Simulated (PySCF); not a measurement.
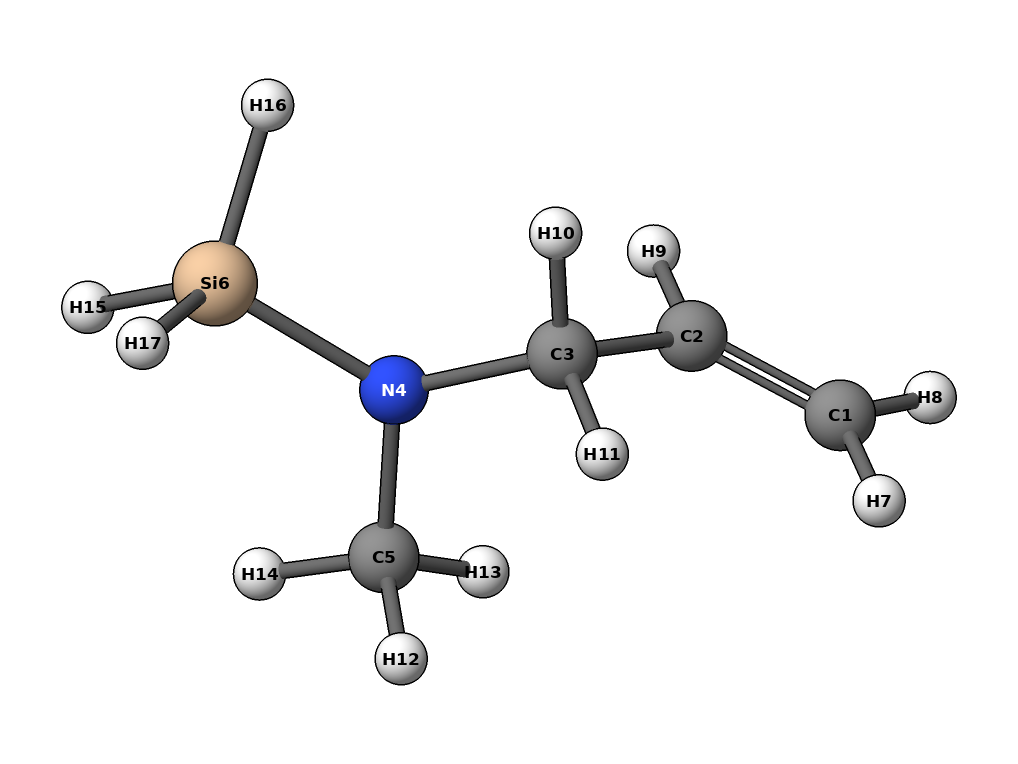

The questions are on Hirshfeld charges. The geometry was computed by an optimisation with GFN2-xTB. No frequency run is at hand to confirm it as a minimum. Properties computed with PBE0/pcSseg-1, gas phase (PySCF 2.14.0).

List the Hirshfeld charges.

```json
{"atom": "C1", "value (e)": "−0.10"}
{"atom": "C2", "value (e)": "−0.04"}
{"atom": "C3", "value (e)": "−0.02"}
{"atom": "N4", "value (e)": "−0.17"}
{"atom": "C5", "value (e)": "−0.07"}
{"atom": "Si6", "value (e)": "0.34"}
{"atom": "H7", "value (e)": "0.04"}
{"atom": "H8", "value (e)": "0.05"}
{"atom": "H9", "value (e)": "0.04"}
{"atom": "H10", "value (e)": "0.05"}
{"atom": "H11", "value (e)": "0.03"}
{"atom": "H12", "value (e)": "0.03"}
{"atom": "H13", "value (e)": "0.03"}
{"atom": "H14", "value (e)": "0.04"}
{"atom": "H15", "value (e)": "−0.08"}
{"atom": "H16", "value (e)": "−0.08"}
{"atom": "H17", "value (e)": "−0.09"}
```

The geometry is semi-empirical. Around Si such bond lengths and angles can be off by a tenth of an ångström or more and by several degrees, and values that hang on the shape move with them.

Time and hardware: the PBE0/pcSseg-1 NMR shielding run behind this (17 atoms in its input) took 20 s of wall time on one thread (processor not recorded).
